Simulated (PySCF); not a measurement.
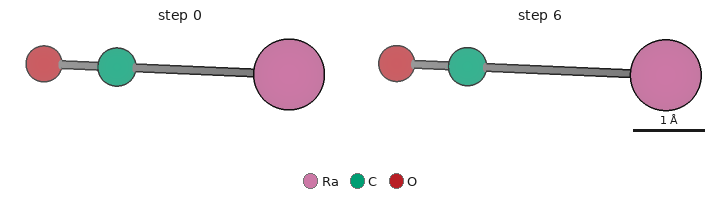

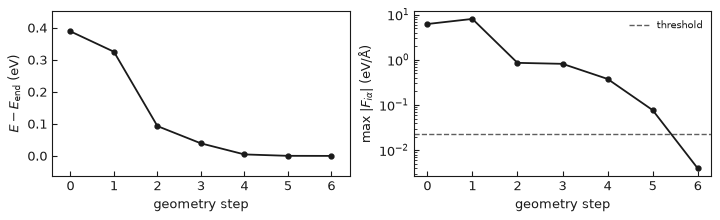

First and last geometry of a relaxation of RaCO (charge +2), with the history of the run. A ball-and-stick model, seen at a tilt.

The calculation used PySCF 2.14.0, RKS PBE0, Ra CRENBL with ECP78, C def2-SVP, O def2-SVP; non-relativistic Hamiltonian with scalar-relativistic core potentials; density fitting.

Input
```
mol = gto.M(atom='''
Ra     0.00000     0.00000    -0.37151
C      0.00000     0.00000     2.34249
O      0.00000     0.00000     3.49249''',
    basis={'Ra': 'CRENBL', 'C': 'def2-SVP', 'O': 'def2-SVP'},
    ecp={'Ra': 'CRENBL'},
    charge=2, spin=0)
mf = dft.RKS(mol, xc='PBE0')
mf.grids.atom_grid = (50, 194)  # f atoms: at least (60, 302), unpruned
mf = mf.density_fit()  # Ra AutoAux, C def2-universal-JKFIT, O def2-universal-JKFIT
mf.conv_tol = 1e-08; mf.max_cycle = 55
mf.kernel(dm0)
# quasi-Newton relaxation in Cartesian coordinates to a largest gradient under 0.00045 Eh/bohr, steps kept in the point group
```

Launched with:
```bash
OMP_NUM_THREADS=2 python run.py
```

What do the curves and the structures tell?

Answer. It converged. The energy falls by 0.389 eV in 6 geometry steps. Largest force component: 6.2 eV/Å at the start, 0.004 eV/Å at the end. Ra1 moves most after the best rigid fit: 0.26 Å. By element the largest moves are Ra 0.26 Å, C 0.15 Å, O 0.12 Å. Among the contacts that change: Ra1–C2 2.714 → 3.127 Å, C2–O3 1.150 → 1.117 Å.

| step | E − E(0), eV | largest force component, eV/Å |
| --- | --- | --- |
| 0 | 0.0000 | 6.2186 |
| 1 | -0.0636 | 8.0652 |
| 2 | -0.2958 | 0.8588 |
| 3 | -0.3496 | 0.8166 |
| 4 | -0.3842 | 0.3780 |
| 5 | -0.3886 | 0.0771 |
| 6 | -0.3889 | 0.0040 |

Timing: the PySCF run behind this (3 atoms in its input) needed 6.3 s on 2 threads of AMD EPYC 7R43 (Zen 3). The host was shared with other jobs.
